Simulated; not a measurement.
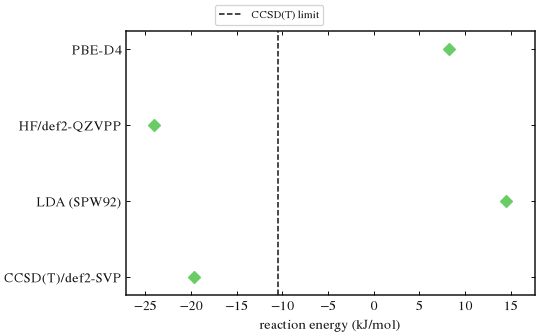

Electronic reaction energy of AlSnH₅O ([OH][SnH2][AlH2]) + SiH₄O (O[SiH3]) → SnSiH₆O₂ ([OH][SnH2][O][SiH3]) + AlH₃ ([AlH3]) (SMILES in brackets) at several levels (functionals in def2-TZVPP unless a basis is named), isolated molecules at PBE0-D4 triple-zeta geometries, minima by their frequencies, no zero-point or thermal terms. The line is frozen-core CCSD(T) at the basis limit (MP2 extrapolated from triple and quadruple zeta, plus CCSD(T) less MP2 in a smaller set). The distance of CCSD(T)/def2-SVP to the limit includes basis error. Core potentials past Kr.

**What range do the values span, the line included?**

From −24.0 kJ/mol (HF/def2-QZVPP) to 14.5 kJ/mol (LDA (SPW92)).

**Give the values.**

| level | kJ/mol | less CCSD(T) limit |
| --- | --- | --- |
| PBE-D4 | 8.2 | 18.6 |
| HF/def2-QZVPP | −24.0 | −13.6 |
| LDA (SPW92) | 14.5 | 24.9 |
| CCSD(T)/def2-SVP | −19.7 | −9.3 |
| CCSD(T) limit | −10.4 | 0.0 |

Note: outer-core shells are correlated without core-valence functions, which makes the correlated values less sure; spin-orbit coupling is left out, and with Sn it can shift these values; one conformer of each flexible molecule.
